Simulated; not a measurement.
# SiSe2 monolayer (2H): modes against uniaxial strain along a, the zigzag direction, with the width clamped

Wanted: the shifts of the zone-centre modes of SiSe2 monolayer (2H) with strain.

Main program and level: unnamed code; DFT PBE, scalar-relativistic, plane waves, PAW; PAW set soft_1.

### 1. The structure

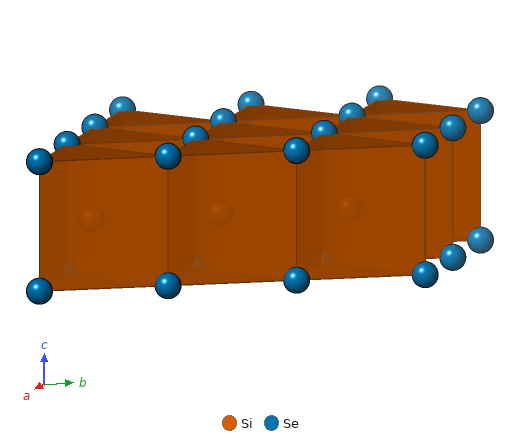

Start, viewed slightly off an axis; silicon orange, selenium blue. 3×3×1 cells are drawn. Some periodic images of atoms are drawn too.

The cell holds 3 atoms: 1 Si and 2 Se. Its edges and angles: a = 3.450 Å, b = 3.450 Å, c = 30.460 Å, α = 90.0°, β = 90.0°, γ = 120.0°. Vacuum lies along c. The height across the vacuum is the one that the program set for its solve, not the one typed.

### 2. A rough relaxation first

A rough relaxation comes first, because large forces or stress need no tight tolerances yet. The program lengthens the typed cell of 20.0 Å along the normal to 30.5 Å, as its cut-off of the electrostatics needs, and moves no atom.

File input.yaml:

```yaml
crystal:
  lattice:
    - [3.45, 0.0, 0.0]
    - [-1.725, 2.98779, 0.0]
    - [0.0, 0.0, 20.0]
  atoms:
    - { symbol: Si, position: [0.333333, 0.666667, 0.5] }
    - { symbol: Se, position: [0.666667, 0.333333, 0.58325] }
    - { symbol: Se, position: [0.666667, 0.333333, 0.41675] }
  periodic: [true, true, false]
kpoints:
  mp_grid: { grid: [6, 6, 1] }
hamiltonian:
  xc: pbe
  pseudopotentials: { kind: paw, paw: { folder: soft_1 } }
scf:
  occupations: { method: gaussian, width: 0.1 }
output:
  forces: true
  stress: true
  eigenvalues: true
relax:
  adjacent_minimum: "off"
  f_tol: 0.05
  max_steps: 80
  cell: { stress_2d_tol: 0.02 }
```

The run is started by

```console
$ dft run input.yaml --threads 4 --pin off --max-ram 16384MiB --backend cpu --events-out ev --progress --plain --runs-dir out
```

Numbers of over 12 decimals in the logs are rounded to 6 here.

The log of the run:

```text
[...]
F+E_penalty+E_count = -11573.77078099 eV   max|allowed force component| = 8.073e-5 eV/Å   (the final SCF, on the basis selected at the relaxed cell)
  cell:  # Å, volume = 312.7937 Å³
    - [3.443489, 0, 0.0]
    - [-1.721745, 2.982149, 0.0]
    - [0.0, 0.0, 30.46]
  atoms:
    - { symbol: Si, position: [0.333333, 0.666667, 0.328299] }
    - { symbol: Se, position: [0.666667, 0.333333, 0.380410] }
    - { symbol: Se, position: [0.666667, 0.333333, 0.276189] }
[key lines of the parts left out:]
SCF converged after 6 iterations
Free energy (F): -11573.770781 eV
Fermi energy:    -5.167100 eV
P = ½ c Tr σ = 0.0018 N/m
```

Wall time 10 s (4 threads of Arm Neoverse V1, shared host); peak memory 0.56 GiB; 38 s of CPU time.

Relaxation path:

```tsv
step	energy less that of the first step (eV)	largest force component (eV/Å)	volume (Å³)
1	0.0000	1.0818	313.98
2	0.1773	2.1629	323.62
3	-0.0878	0.2206	315.43
4	-0.0918	0.0389	314.06
5	-0.0922	0.0063	313.17
6	-0.0922	0.0001	312.79
7*	-0.0922	0.0001	312.79
```

Relaxation steps marked * repeat the geometry before them on a plane-wave basis chosen anew for their cell, so energy and pressure can jump there. Relaxation step 2 was tried and not accepted.

The run keeps the 12 symmetry operations that it works with, so distortions that break them were not tested.

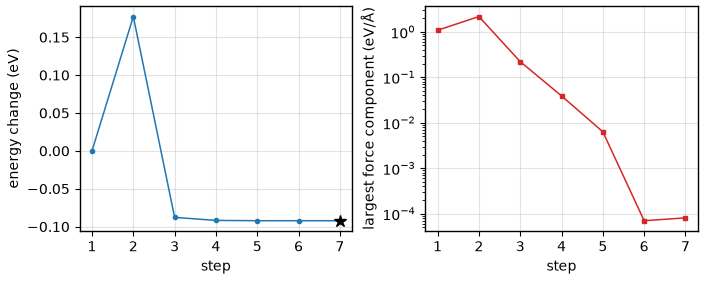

Energy and largest force along the relaxation. Stars mark steps on a basis chosen anew.

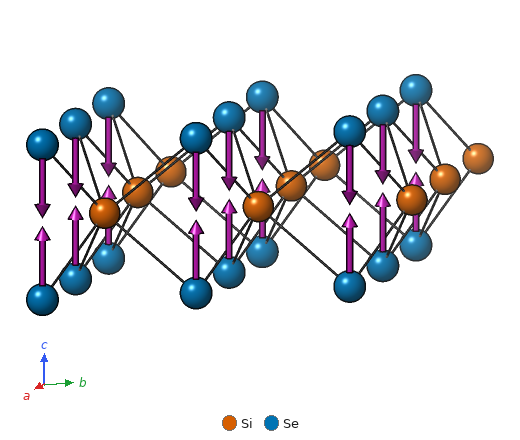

Displacements in the relaxation, exaggerated, measured against the changing cell; the longest in the cell stands for 0.08 Å. 3×3×1 cells are drawn.

```tsv
cell as run	before	after	change
a (Å)	3.450	3.443	-0.2 %
b (Å)	3.450	3.443	-0.2 %
```

The atoms that moved most (Å, along periodic axes as changes of fractional coordinates times the final cell, across vacuum about the mean position):

```tsv
atom	dx	dy	dz	length
Se3	0.000	0.000	0.078	0.078
Se2	0.000	0.000	-0.078	0.078
```

Final coordinates:

```xyz
3
Lattice="3.4435 0.0000 0.0000 -1.7217 2.9821 0.0000 0.0000 0.0000 30.4600" Properties=species:S:1:pos:R:3
Si    0.0000    1.9881   10.0000
Se    1.7217    0.9940   11.5873
Se    1.7217    0.9940    8.4127
```

This step gave:

| Quantity | Value |
| --- | --- |
| gap on the k-mesh | 0 eV |
| area per atom | 3.423 Å² |

The relaxation ends with a largest force component of 8.1e-5 eV/Å.

### 3. Relaxation

The cell and atoms are relaxed, since residual forces and stress would shift the frequencies.

File input.yaml:

```yaml
crystal:
  lattice:
    - [3.4434891696, 0.0, 0.0]
    - [-1.7217445848, 2.9821490985, 0.0]
    - [0.0, 0.0, 30.46]
  atoms:
    - { symbol: Si, position: [0.3333333333, 0.6666666667, 0.3282994091] }
    - { symbol: Se, position: [0.6666666667, 0.3333333333, 0.3804096425] }
    - { symbol: Se, position: [0.6666666667, 0.3333333333, 0.2761891757] }
  periodic: [true, true, false]
kpoints:
  mp_grid: { grid: [15, 15, 1] }
hamiltonian:
  xc: pbe
  pseudopotentials: { kind: paw, paw: { folder: soft_1 } }
scf:
  occupations: { method: gaussian, width: 0.1 }
output:
  forces: true
  stress: true
  eigenvalues: true
  write_density: true
  write_potential: true
  elf: true
  volumetric_format: npy
relax:
  adjacent_minimum: "off"
  f_tol: 0.005
  max_steps: 80
  cell: { stress_2d_tol: 0.02 }
```

The log of the run:

```text
[...]
Crystal: 3 atoms, lattice volume = 312.794 Å³
Basis set: ecut = 420 eV, 6065 PW (Γ), exchange–correlation on 48×48×432 points (8 copies of the dense FFT grid, shifted against one another)
Bands: 22, of which v1, the nominal top of the filled ones, is band 18 counted from 1 (17 counted from 0)
Symmetry: 12 space group operations
[...]
k-points: 27 of 225 (time reversal used)
[...]
SCF iter   7: F=-11573.769770 eV  HF=-11573.769769 eV  |F-HF|=1.59e-7  |Δ(HF+E_count)|=   6.40e-7  Δρ=4.61e-6  dr2=9.56e-8  ethr=2.78e-10  ⟨swp⟩=17.8  Hψ=6732  notcnv=0
SCF 1 converged in 7 iterations: F = -11573.769770 eV  dr2 = 9.56e-8
[...]
relax step   1: F+E_penalty+E_count = -11573.76976953 eV  Δ(F+E_penalty+E_count) = +0.000e0 eV  max|allowed force component| = 7.395e-2 eV/Å  Δτ_max = 0.0000 Å  P = -0.210 N/m  Ω = 312.794 Å³  fix = [c, alpha, beta]  reactions: c +0.000 N/m  (7 SCF iters, dr2 threshold 1.00e-7 eV, accepted)
Crystal: 3 atoms, lattice volume = 309.944 Å³
Basis set: ecut = 420 eV, 6041 PW (Γ), exchange–correlation on 48×48×432 points (8 copies of the dense FFT grid, shifted against one another)
[...]
SCF iter   5: F=-11573.768007 eV  HF=-11573.768007 eV  |F-HF|=6.03e-8  |Δ(HF+E_count)|=   4.52e-7  Δρ=2.91e-6  dr2=2.27e-8  ethr=8.33e-10  ⟨swp⟩=18.6  Hψ=6400  notcnv=0
SCF 2 converged in 5 iterations: F = -11573.768007 eV  dr2 = 2.27e-8
  Residual-converged pass: ⟨swp⟩=1.1  Hψ=705  notcnv=0  max |occ|·‖R‖ = 7.0e-9 eV (tolerance 1.0e-8 eV)  dr2=2.27e-8  dr2_onsite=1.39e-8  max |Δocc| = 4.8e-12
[...]
relax step   2: F+E_penalty+E_count = -11573.76800728 eV  Δ(F+E_penalty+E_count) = +1.762e-3 eV  max|allowed force component| = 1.667e-1 eV/Å  Δτ_max = 0.0194 Å  P = +0.158 N/m  Ω = 309.944 Å³  energy of the carried Pulay correction = +3.617e-5 eV  fix = [c, alpha, beta]  (5 SCF iters, dr2 threshold 3.00e-7 eV, rejected (line search))
Crystal: 3 atoms, lattice volume = 311.620 Å³
[...]
SCF iter   8: F=-11573.770497 eV  HF=-11573.770497 eV  |F-HF|=5.46e-11  |Δ(HF+E_count)|=  7.44e-10  Δρ=2.87e-8  dr2=2.10e-12  ethr=1.00e-12  ⟨swp⟩=12.4  Hψ=4752  notcnv=0
SCF 3 converged in 8 iterations: F = -11573.770497 eV  dr2 = 2.10e-12
relax step   3: F+E_penalty+E_count = -11573.77049668 eV  Δ(F+E_penalty+E_count) = -7.272e-4 eV  max|allowed force component| = 1.195e-2 eV/Å  Δτ_max = 0.0067 Å  P = -0.043 N/m  Ω = 311.620 Å³  energy of the carried Pulay correction = +1.485e-5 eV  fix = [c, alpha, beta]  reactions: c -0.000 N/m  (8 SCF iters, accepted)
[...]
relax step   4: F+E_penalty+E_count = -11573.77051712 eV  Δ(F+E_penalty+E_count) = -2.044e-5 eV  max|allowed force component| = 9.215e-5 eV/Å  Δτ_max = 0.0007 Å  P = +0.001 N/m  Ω = 311.411 Å³  energy of the carried Pulay correction = +1.750e-5 eV  fix = [c, alpha, beta]  reactions: c +0.000 N/m  (4 SCF iters, dr2 threshold 8.92e-9 eV, accepted)
[...]
SCF iter   6: F=-11573.770500 eV  HF=-11573.770500 eV  |F-HF|=6.37e-11  |Δ(HF+E_count)|=  5.46e-12  Δρ=9.73e-9  dr2=2.11e-13  ethr=1.00e-12  ⟨swp⟩=7.1  Hψ=2745  notcnv=0
SCF 5 converged in 6 iterations: F = -11573.770500 eV  dr2 = 2.11e-13
relax step   5: F+E_penalty+E_count = -11573.77049971 eV  Δ(F+E_penalty+E_count) = +1.741e-5 eV  max|allowed force component| = 1.129e-4 eV/Å  Δτ_max = 0.0000 Å  P = +0.001 N/m  Ω = 311.411 Å³  fix = [c, alpha, beta]  reactions: c +0.000 N/m  stress off target by 1.29e-3 N/m on what of the cell is left free  SCF on the basis re-selected at this cell (its energy is not comparable with the rows above)  (6 SCF iters)
[...]
SCF converged after 6 iterations
Free energy (F): -11573.770500 eV
[...]
Internal energy: -11573.763601 eV  (E = F + TS)
E sigma→0 (E₀):  -11573.767050 eV
Entropy (-TS):   -0.006899 eV (-2.300 meV/atom)
Fermi energy:    -5.218407 eV
[...]
--- Forces (eV/Å), atoms counted from 1 ---
  atom   1  Si     0.00000000    -0.00000000     0.00000000
  atom   2  Se    -0.00000000     0.00000000     0.00011289
  atom   3  Se     0.00000000     0.00000000    -0.00011289
  max |Σ_I F_I| component: 1.85e-17 eV/Å
--- 2D stress c σ (N/m, compression-positive) ---
        0.001293      -0.000000       0.000000
        0.000000       0.001293       0.000000
        0.000000       0.000000       0.000000
  P = ½ c Tr σ = 0.0013 N/m
--- Band table (eV; the first three rows and the last of 27) ---
  k-point 0: bands = [... 14 lower, -6.1862, -6.1862, -4.8013, -4.8013, -4.0610, -1.7269, -1.7269, -1.1108]
  k-point 1: bands = [... 14 lower, -6.8095, -6.3163, -5.2269, -4.8799, -3.6563, -1.8711 (-1.8711°), -1.5624, -0.8478]
  k-point 2: bands = [... 14 lower, -7.6544, -6.6385, -6.1269, -5.0889, -3.3640, -2.0104, -1.1714, -0.4239]
  k-point 26: bands = [... 14 lower, -10.0885, -9.3627, -8.6978, -5.7183, -4.5541, -3.2332, 0.0607, 1.0179]
  ° read free of the cell's end (the report's vacuum.weakly_bound_levels)
--- Relaxed structure (4 steps of the walk, 3 accepted, 1 SCFs on fresh bases) ---
[...]
cell:  # Å, volume = 311.4114 Å³
    - [3.435872, -8.456435971432956e-19, 0]
    - [-1.717936, 2.975553, 0]
    - [0, 0, 30.46]
  atoms:
    - { symbol: Si, position: [0.333333, 0.666667, 0.3282994091] }
    - { symbol: Se, position: [0.666667, 0.333333, 0.380604] }
    - { symbol: Se, position: [0.666667, 0.333333, 0.275995] }
```

Wall time 27 s (4 threads); peak memory 0.65 GiB; 1.8 min of CPU time.

Relaxation path:

```tsv
step	energy less that of the first step (eV)	largest force component (eV/Å)	volume (Å³)
1	0.0000	0.0740	312.79
2	0.0018	0.1667	309.94
3	-0.0007	0.0119	311.62
4	-0.0007	0.0001	311.41
5*	-0.0007	0.0001	311.41
```

Relaxation steps marked * repeat the geometry before them on a plane-wave basis chosen anew for their cell, so energy and pressure can jump there. Relaxation step 2 was tried and not accepted.

The run keeps the 12 symmetry operations that it works with, so distortions that break them were not tested.

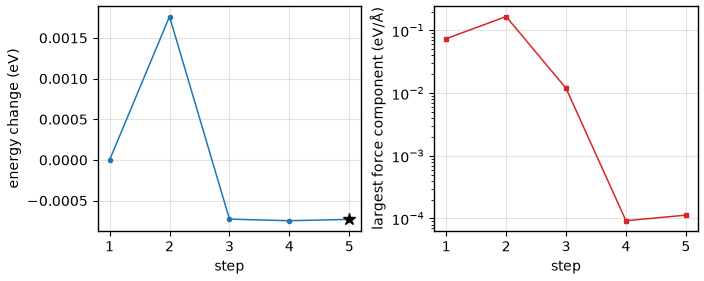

Energy and largest force along the relaxation. Stars mark steps on a basis chosen anew.

```tsv
cell as run	before	after	change
a (Å)	3.443	3.436	-0.2 %
b (Å)	3.443	3.436	-0.2 %
```

The relaxed structure:

```xyz
3
Lattice="3.4359 0.0000 0.0000 -1.7179 2.9756 0.0000 0.0000 0.0000 30.4600" Properties=species:S:1:pos:R:3
Si    0.0000    1.9837   10.0000
Se    1.7179    0.9919   11.5932
Se    1.7179    0.9919    8.4068
```

Numbers from this step:

| Item | Value |
| --- | --- |
| area per atom | 3.408 Å² |

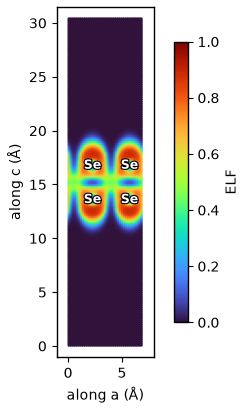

ELF in the ac plane at fractional y = 0.333, with atoms of Se within 0.2 Å of it. It is the smooth field of the valence electrons, not physical close to the nuclei.

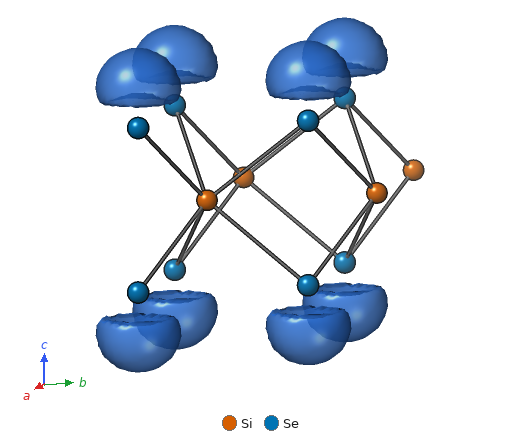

Surface of ELF = 0.81. 2×2×1 cells are drawn.

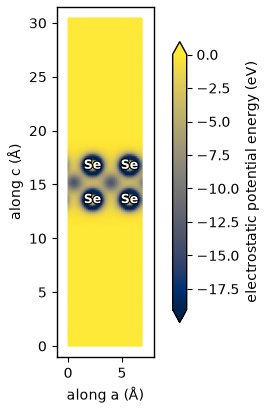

Electrostatic potential energy in the ac plane at fractional y = 0.333, with atoms of Se within 0.2 Å of it. With pseudopotentials it is smooth inside the atoms' cores, unlike the true potential.

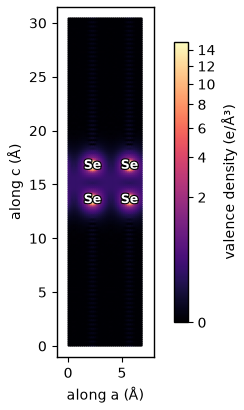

Valence density in the ac plane at fractional y = 0.333, with atoms of Se within 0.2 Å of it. It is the smooth field of the valence electrons, not physical close to the nuclei. The colour scale is stretched toward low values.

The cell shrank by 0.2 % in its periodic edges. From the first step to the last the energy fell by 0.001 eV, across changes of basis, and the largest move was 0.006 Å (Se2 and 1 other atom alike).

### 4. Tight relaxation

Phonons need small forces and stress, so the relaxation is finished with tight tolerances on 15×15×1 k points.

File input.yaml:

```yaml
crystal:
  lattice:
    - [3.4358722892, 0.0, 0.0]
    - [-1.7179361446, 2.9755526866, 0.0]
    - [0.0, 0.0, 30.46]
  atoms:
    - { symbol: Si, position: [0.3333333333, 0.6666666667, 0.3282994091] }
    - { symbol: Se, position: [0.6666666667, 0.3333333333, 0.3806042055] }
    - { symbol: Se, position: [0.6666666667, 0.3333333333, 0.2759946127] }
  periodic: [true, true, false]
kpoints:
  mp_grid: { grid: [15, 15, 1] }
hamiltonian:
  xc: pbe
  pseudopotentials: { kind: paw, paw: { folder: soft_1 } }
scf:
  occupations: { method: methfessel_paxton, width: 0.2 }
output:
  forces: true
  stress: true
  eigenvalues: true
relax:
  adjacent_minimum: "off"
  f_tol: 0.001
  max_steps: 60
  cell: { stress_2d_tol: 0.002 }
```

The log of the run:

```text
[...]
Crystal: 3 atoms, lattice volume = 311.411 Å³
Basis set: ecut = 420 eV, 6065 PW (Γ), exchange–correlation on 48×48×432 points (8 copies of the dense FFT grid, shifted against one another)
Bands: 22, of which v1, the nominal top of the filled ones, is band 18 counted from 1 (17 counted from 0)
Symmetry: 12 space group operations
[...]
° read free of the cell's end (the report's vacuum.weakly_bound_levels)
--- Relaxed structure (3 steps of the walk, 2 accepted, 1 SCFs on fresh bases) ---
[...]
cell:  # Å, volume = 311.4189 Å³
    - [3.435914, 0.0, 0.0]
    - [-1.717957, 2.975589, 0.0]
    - [0.0, 0.0, 30.46]
  atoms:
    - { symbol: Si, position: [0.333333, 0.666667, 0.328299] }
    - { symbol: Se, position: [0.666667, 0.333333, 0.380602] }
    - { symbol: Se, position: [0.666667, 0.333333, 0.275997] }
[key lines of the parts left out:]
SCF converged after 9 iterations
Free energy (F): -11573.767658 eV
Fermi energy:    -5.212870 eV
P = ½ c Tr σ = -0.0001 N/m
```

Run time: 21 s. Hardware: 4 threads; peak memory 0.65 GiB.

Little changed from the start: no atom moved by 0.005 Å and no cell edge by 0.1 %.

The largest force component left is 0.0065 meV/Å, within the tolerances set.

### 5. Zone-centre response at rest

Phonons follow from the second derivative of the energy, found here by linear response.

The modes at rest are the reference of the series.

input.yaml, the sections that differ from step 4:

```yaml
crystal:
  lattice:
    - [3.4359137026, 0.0, 0.0]
    - [-1.7179568513, 2.9755885516, 0.0]
    - [0.0, 0.0, 30.46]
  atoms:
    - { symbol: Si, position: [0.3333333333, 0.6666666667, 0.3282994091] }
    - { symbol: Se, position: [0.6666666667, 0.3333333333, 0.3806015592] }
    - { symbol: Se, position: [0.6666666667, 0.3333333333, 0.275997259] }
  periodic: [true, true, false]
output:
  eigenvalues: true
phonons:
  method: dfpt
# kpoints, hamiltonian, scf: as in step 4
# relax: removed
```

The log of the run:

```text
Warning: crystal.symmetry: narrowed to the stabiliser of the run's FFT grids — unitary ops 12 → 6. A phonons.method: dfpt run fills in the rows of the dynamical matrix that it does not solve by its symmetry operations, which is exact only for operations that map its FFT grids onto themselves: filled in by any other, the frequencies could depend on the order in which like atoms are typed, or, by more than the grids' own error, on where the crystal sits among the grids' points. Excluded: 6 operations. The run can therefore solve more perturbations, solve them on more k-points, or both, and cost more. [rest of the remark cut]
[...]
Crystal: 3 atoms, lattice volume = 311.419 Å³
Basis set: ecut = 420 eV, 6065 PW (Γ), exchange–correlation on 48×48×432 points (8 copies of the dense FFT grid, shifted against one another)
Bands: 22, of which v1, the nominal top of the filled ones, is band 18 counted from 1 (17 counted from 0)
Symmetry: 12 space group operations
k-points: 64 of 225 (irreducible under 2 space group operations, time reversal used)
[...]
SCF iter  10: F=-11573.767658 eV  HF=-11573.767658 eV  |F-HF|=7.82e-11  |Δ(HF+E_count)|=  6.58e-10  S|Δr|=    0.00e0  Δρ=1.57e-8  dr2=7.83e-13  ethr=1.00e-12  ⟨swp⟩=15.8  Hψ=11073  notcnv=0
SCF 1 converged in 10 iterations: F = -11573.767658 eV  dr2 = 7.83e-13
[...]
DFPT response loops at Γ: preconditioner auto → none (partly filled bands, converged f_vac=0.765); β = 0.50; Broyden in place of MSR1
SCF converged after 10 iterations
[...]
Free energy (F): -11573.767658 eV
[...]
Internal energy: -11573.765128 eV  (E = F + TS)
E sigma→0 (E₀):  -11573.767026 eV
Entropy (-TS):   -0.002530 eV (-0.843 meV/atom)
Fermi energy:    -5.212870 eV
[...]
--- Band table (eV; the first three rows and the last of 64) ---
  k-point 0: bands = [... 14 lower, -6.1868, -6.1868, -4.8014, -4.8014, -4.0614, -1.7275, -1.7275, -1.1110]
  k-point 1: bands = [... 14 lower, -6.8100, -6.3169, -5.2270, -4.8800, -3.6566, -1.8717 (-1.8717°), -1.5630, -0.8479]
  k-point 2: bands = [... 14 lower, -7.6541, -6.6390, -6.1270, -5.0890, -3.3642, -2.0107, -1.1719, -0.4240]
  k-point 63: bands = [... 14 lower, -9.8546, -9.5841, -7.4891, -6.1083, -4.3019, -2.3372, -0.5268, -0.0214]
  ° read free of the cell's end (the report's vacuum.weakly_bound_levels)
--- Phonons (Γ-DFPT): 6 representative perturbations + reference, on 64 of 225 k-points (Σ response iterations 23) ---
  ASR residual: 1.576e-5 → 0.000e0 eV/Å²; symmetrization residual: 6.315e-6 eV/Å²
  The last average, over the group as it would stand without the narrowing to the FFT grids, took up to 7.695e-7 eV/Å² of the zone centre's force constants
  ASR residual per site (eV/Å²): 1.58e-5 3.35e-6 1.97e-6
  Γ frequencies (cm⁻¹): -106.71 -106.71 0.00 0.00 0.00 202.08 202.08 215.96 355.86
  non-analytic LO–TO correction: not included (Born effective charges unavailable; polar crystals: no LO–TO splitting at Γ)
```

The job ended after 80 s (4 threads; peak memory 1.7 GiB).

This step gave:

```
sum-rule residual before enforcement                    : 1.58e-5 eV/Å²
point group                                             : -6m2
highest optical mode at the zone centre (no LO-TO term) : 355.9 cm⁻¹
lowest optical zone-centre mode                         : -106.7 cm⁻¹
```

Patterns of degenerate modes are one choice out of their space. Modes at Γ, with each element's share of the kinetic energy (negative means imaginary):

```tsv
mode	frequency (cm⁻¹)	symmetry	Si %	Se %
1	-106.7	E''	0	100
2	-106.7	E''	0	100
3	0.0	acoustic	15	85
4	0.0	acoustic	15	85
5	0.0	acoustic	15	85
6	202.1	E'	85	15
7	202.1	E'	85	15
8	216.0	A1'	0	100
9	355.9	A2''	85	15
```

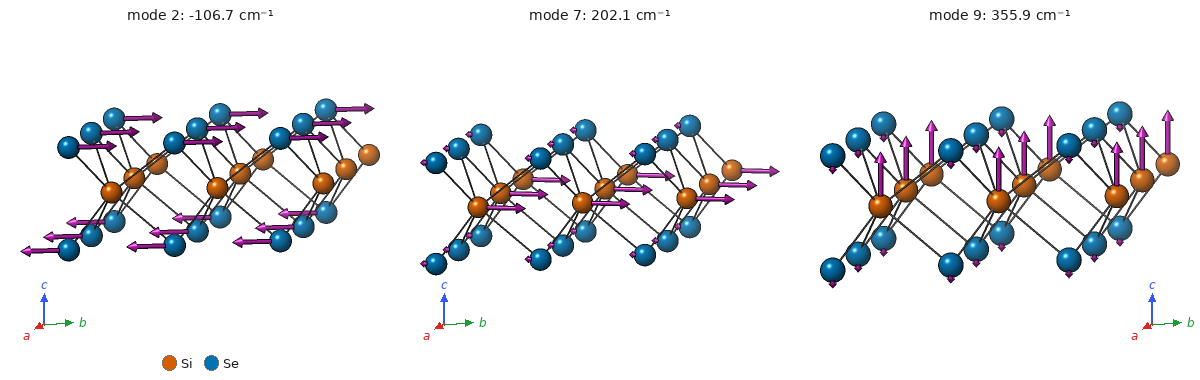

Displacement patterns of modes 2, 7 and 9 at Γ; arrows are exaggerated. 3×3×1 cells are drawn.

Before it was imposed, the acoustic sum rule was missed by 1.6e-5 eV/Å². Small misses are needed for a sound result but don't prove that mesh and cutoff are converged. The lowest optical mode is imaginary, 106.7i cm⁻¹, so the energy falls along it.

[end of part 1 of 2]

[Logs are printed without paths, hosts, clocks, repeated set-up lines and the standing remarks that a program may print on its own settings, such as how far it seeks lower states.]

[Hosts, paths, dates, database ids (printed as entryN), source tags and the programs' standing remarks are cut or masked in the printed files.]
